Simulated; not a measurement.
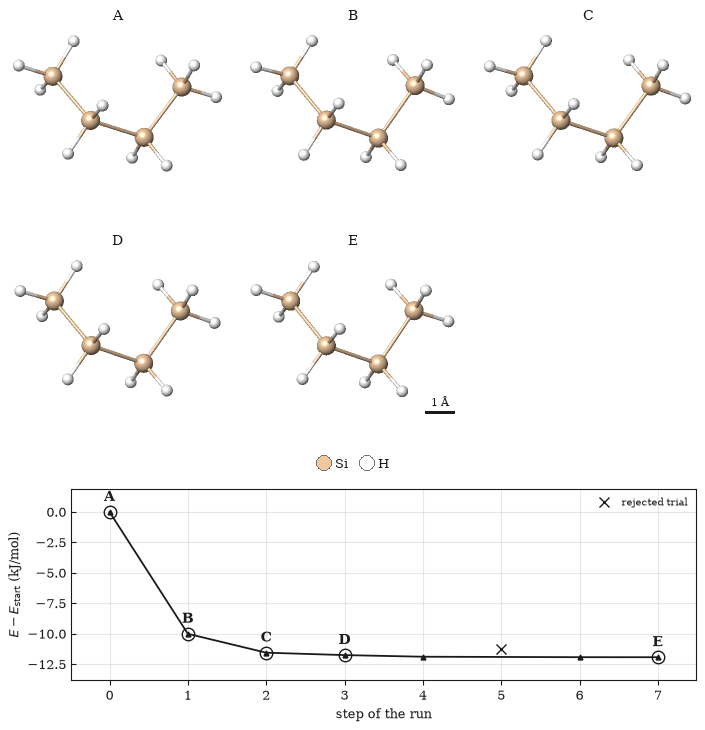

Frames of a relaxation of Si$_{4}$H$_{10}$, marked on the history of the run. Style: ball-and-stick. Shown at a tilt.

The start comes from GFN2-xTB.

Theory: RKS PBE0-D4/def2-TZVP.

Input file:
```yaml
crystal:
  periodic: [false, false, false]
  atoms:
    - {symbol: Si, position_ang: [-0.503960, 2.162520, 1.051860]}
    - {symbol: Si, position_ang: [-1.533690, 0.218160, 0.338620]}
    - {symbol: Si, position_ang: [-0.278870, -1.021650, -1.177620]}
    - {symbol: Si, position_ang: [1.840390, -1.571050, -0.431870]}
    - {symbol: H, position_ang: [-1.283140, 2.967960, 1.994050]}
    - {symbol: H, position_ang: [0.768430, 1.867230, 1.717040]}
    - {symbol: H, position_ang: [-0.187040, 3.043090, -0.075820]}
    - {symbol: H, position_ang: [-1.831850, -0.631490, 1.504920]}
    - {symbol: H, position_ang: [-2.872360, 0.523280, -0.192940]}
    - {symbol: H, position_ang: [-0.170630, -0.254070, -2.431070]}
    - {symbol: H, position_ang: [-0.994140, -2.236460, -1.601670]}
    - {symbol: H, position_ang: [2.633220, -2.377880, -1.361280]}
    - {symbol: H, position_ang: [2.627150, -0.365050, -0.158250]}
    - {symbol: H, position_ang: [1.786500, -2.324590, 0.824040]}
basis:
  gaussian: {orbitals: def2-TZVP}
hamiltonian: {xc: pbe0, dispersion: d4}
relax: {f_tol: 0.005, max_steps: 150}
```

Run as
```bash
dft run in.yaml --threads 4 --pin off --events-out ev --progress --plain --max-ram 10444MiB
```

### Describe the path.

After 6 accepted moves (7 points after the start) the energy has fallen by 11.9 kJ/mol. The largest force component goes from 0.44 to 0.0016 eV/Å. The line search rejected the trial step at point 5 of the run, counted from 0. H13 moves most after the best rigid fit: 0.19 Å. By element the largest moves are H 0.19 Å, Si 0.11 Å. Some distances before and after: Si1–Si2 2.313 → 2.338 Å, Si1–H5 1.464 → 1.488 Å, Si1–H6 1.466 → 1.488 Å, Si2–Si3 2.326 → 2.338 Å. Among the angles between lasting bonds that change: H8–Si2–H9 102.8° → 108.2°, Si1–Si2–Si3 114.1° → 109.8°, Si2–Si1–H5 115.1° → 111.3°. From step 0 to 1: H atoms move most (0.12 Å), energy −10.00 kJ/mol. From step 1 to 2: H atoms move most (0.06 Å), energy −1.55 kJ/mol. From step 2 to 3: H13 moves most (0.04 Å), energy −0.20 kJ/mol. From step 3 to 7: H13 moves most (0.09 Å), energy −0.18 kJ/mol.

```
step  E − E(0), kJ/mol  largest force component, eV/Å      note
   0              0.00                         0.4427          
   1            -10.00                         0.2065          
   2            -11.54                         0.0266          
   3            -11.74                         0.0107          
   4            -11.88                         0.0271          
   5            -11.21                         0.1710  rejected
   6            -11.91                         0.0023          
   7            -11.92                         0.0016
```

Time and hardware: a run of the PBE0-D4/def2-TZVP relaxation behind this (14 atoms in its input) took 30 s of wall time on 4 threads of Arm Neoverse V2. The host was shared, so the time is rough. The program was a development build.
